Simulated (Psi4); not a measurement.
# [SiPH6]+ (SMILES [SiH3][PH3+]): a chain of runs, part 2 of 2

Psi4 1.11. The steps go on from the part before.

**3. Vibrational wavenumbers at B3LYP/cc-pVDZ (density fitting) (run 2)**

job.dat reads:

```
memory 1600 MB

molecule molecule1 {
  1 1
  Si
  P 1 2.352802
  H 1 1.483465 2 101.99313
  H 1 1.48345 3 115.80693 2 -109.83553
  H 1 1.483476 4 115.80041 3 140.40636
  H 2 1.416732 1 113.69524 4 -60.11138
  H 2 1.416736 6 104.93656 1 124.79161
  H 2 1.416731 6 104.93656 7 110.32041
  symmetry c1
}

set globals {
  basis                      cc-pVDZ
  reference                  rks
  t                          600.0
  rotational_symmetry_number 3
}

energy_value, wavefunction = freq("b3lyp", return_wfn=True)
print_variables()
```

Run with:

```sh
$ psi4 job.dat job.out -n 1
```

job.out, shortened:

```text
[...]
  Running in c1 symmetry.
[...]
  Nuclear repulsion =   96.446683738974230
[...]
  Multiplicity = 1
[...]
  Nalpha       = 17
  Nbeta        = 17
[...]
    Number of basis functions: 66
[...]
   @DF-RKS iter   1:  -634.18794528053127   -7.40730e-02   2.23162e-03 DIIS/ADIIS
[...]
   @DF-RKS iter   9:  -634.20507856685117   -2.38742e-12   3.67179e-09 DIIS
[...]
  @DF-RKS Final Energy:  -634.20507856685117
   => Energetics <=
    Nuclear Repulsion Energy =             96.4466881520133086
    One-Electron Energy =               -1060.2749780391973218
    Two-Electron Energy =                 366.7874824624818189
    DFT Exchange-Correlation Energy =     -37.1642711421489125
    Empirical Dispersion Energy =           0.0000000000000000
    VV10 Nonlocal Energy =                  0.0000000000000000
    Total Energy =                       -634.2050785668511708
[...]
  -Total Gradient:
     Atom            X                  Y                   Z
    ------   -----------------  -----------------  -----------------
       1        0.000078765067    -0.000001229024    -0.000078519818
       2        0.000509137115    -0.000000268083     0.000073306247
       3       -0.000010166205     0.000001858831     0.000006315776
       4       -0.000007498824     0.000003257253    -0.000017056625
       5       -0.000009346188    -0.000002050099     0.000027991639
       6       -0.000048644466    -0.000006529095    -0.000005833376
       7       -0.000259019661     0.000124972568     0.000162645726
       8       -0.000248953852    -0.000118860409    -0.000175508115
[...]
  ==> Harmonic Vibrational Analysis <==
[...]
  Freq [cm^-1]                 145.2294            372.5677            387.6029
[...]
  IR activ [km/mol]             0.0008             10.2067              1.6625
[...]
  Freq [cm^-1]                 388.3960            651.3177            652.6612
[...]
  IR activ [km/mol]             1.6641              8.3267              7.9924
[...]
  Freq [cm^-1]                 829.1888            915.4570            918.0233
[...]
  IR activ [km/mol]            253.3931            32.4789             32.8400
[...]
  Freq [cm^-1]                 976.9056           1082.8478           1086.8116
[...]
  IR activ [km/mol]             7.2815              2.6832              2.6062
[...]
  Freq [cm^-1]                2246.5871           2291.0906           2291.7128
[...]
  Freq [cm^-1]                2470.0763           2504.0924           2504.5980
[...]
```

Standard output:

```text
Warning: used thermodynamics relations inappropriate for low-frequency modes: ['145.2294' '372.5677' '387.6029' '388.3960']
```

Run time: 3.3 min. Hardware: 1 thread of Intel Xeon 6975P-C (Granite Rapids), shared host; peak memory 0.63 GiB.

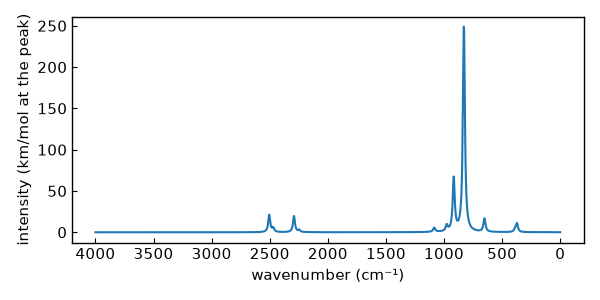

Harmonic infrared spectrum, unscaled, lines broadened by 10 cm⁻¹.

**4. A single-point energy at MP2/cc-pVTZ (density fitting, density fitting for correlation) (run 3)**

calc.py reads:

```python
import psi4

psi4.set_memory('1600 MB')
psi4.set_num_threads(1)
psi4.core.set_output_file('h6psi.out', False)

geom = psi4.geometry("""
1 1
Si    -0.468526     0.562556    -1.093088
P      0.367052    -0.444576     0.862205
H     -0.108993    -0.434359    -2.131146
H     -1.914848     0.681712    -0.785552
H      0.290555     1.836542    -1.131258
H      0.152548     0.322299     2.033965
H      1.764061    -0.677835     0.829098
H     -0.207710    -1.708710     1.142815
units angstrom
symmetry c1
""")

psi4.set_options({
    'reference': 'rhf',
    'freeze_core': True,
})

e_tot, wfn = psi4.energy('mp2/cc-pVTZ', return_wfn=True)
print('E =', round(e_tot, 9))
```

Run with:

```sh
$ python calc.py
```

h6psi.out, shortened:

```text
[...]
  Running in c1 symmetry.
[...]
  Nuclear repulsion =   96.446687175129696
[...]
  Multiplicity = 1
[...]
  Nalpha       = 17
  Nbeta        = 17
[...]
    Number of basis functions: 152
[...]
   @DF-RHF iter   1:  -632.87220155843738   -1.87439e-01   1.56527e-03 ADIIS/DIIS
[...]
   @DF-RHF iter   9:  -632.94134455798394   -4.77485e-11   7.38065e-09 DIIS
[...]
    Orbital Energies [Eh]
    ---------------------
    Doubly Occupied:
       1A    -80.217633     2A    -69.004055     3A     -7.759732
       4A     -6.350684     5A     -5.654733     6A     -5.654732
       7A     -5.654155     8A     -4.457350     9A     -4.455788
      10A     -4.455788    11A     -1.117021    12A     -0.918413
      13A     -0.784811    14A     -0.784809    15A     -0.689128
      16A     -0.689113    17A     -0.673798
[...]
  @DF-RHF Final Energy:  -632.94134455798394
   => Energetics <=
    Nuclear Repulsion Energy =             96.4466871751296964
    One-Electron Energy =               -1060.1325767595349134
    Two-Electron Energy =                 330.7445450264214060
    Total Energy =                       -632.9413445579838253
[...]
 Multipole Moments:
 ------------------------------------------------------------------------------------
     Multipole            Electronic (a.u.)      Nuclear  (a.u.)        Total (a.u.)
 ------------------------------------------------------------------------------------
 L = 1.  Multiply by 2.5417464519 to convert [e a0] to [Debye]
 Dipole X            :          0.4723790           -0.2425502            0.2298288
 Dipole Y            :         -0.5725460            0.2951472           -0.2773987
 Dipole Z            :          1.1100422           -0.5716620            0.5383802
 Magnitude           :                                                    0.6477843
[...]
```

The script printed:

```text
E = -633.221870083
```

Wall time 4.2 s (1 thread of Intel Xeon 6975P-C (Granite Rapids), shared host); peak memory 0.35 GiB.

**5. Summary of results**

What follows sums up all 2 parts.

| quantity | value |
| --- | --- |
| run 1, B3LYP/cc-pVDZ: total energy at the end | -634.20508 Eh |
| run 1, B3LYP/cc-pVDZ: HOMO energy | -15.19 eV |
| run 1, B3LYP/cc-pVDZ: LUMO energy | -5.81 eV |
| run 1, B3LYP/cc-pVDZ: HOMO–LUMO gap | 9.38 eV |
| run 2, B3LYP/cc-pVDZ: lowest harmonic wavenumber | 145 cm⁻¹ |
| run 2, B3LYP/cc-pVDZ: highest harmonic wavenumber | 2505 cm⁻¹ |
| run 2, B3LYP/cc-pVDZ: zero-point energy | 135.9 kJ/mol |
| run 2, B3LYP/cc-pVDZ: ideal-gas entropy at 600 K (symmetry number 3 as used) | 83.0 cal/(mol K) |
| run 3, MP2/cc-pVTZ: total energy | -633.22187 Eh |
| run 3, MP2/cc-pVTZ: HOMO energy (Hartree–Fock orbitals) | -18.33 eV |
| run 3, MP2/cc-pVTZ: LUMO energy (Hartree–Fock orbitals) | -2.31 eV |
| run 3, MP2/cc-pVTZ: HOMO–LUMO gap (Hartree–Fock orbitals) | 16.02 eV |
| run 3, MP2/cc-pVTZ: correlation energy (10 core orbitals frozen) | -280.5 mEh |

What this shows: The optimisation (run 1, B3LYP/cc-pVDZ) took 5 steps and changed the energy by -0.136 eV. All 18 modes (run 2, B3LYP/cc-pVDZ) are real, so the shape is a minimum at this level.
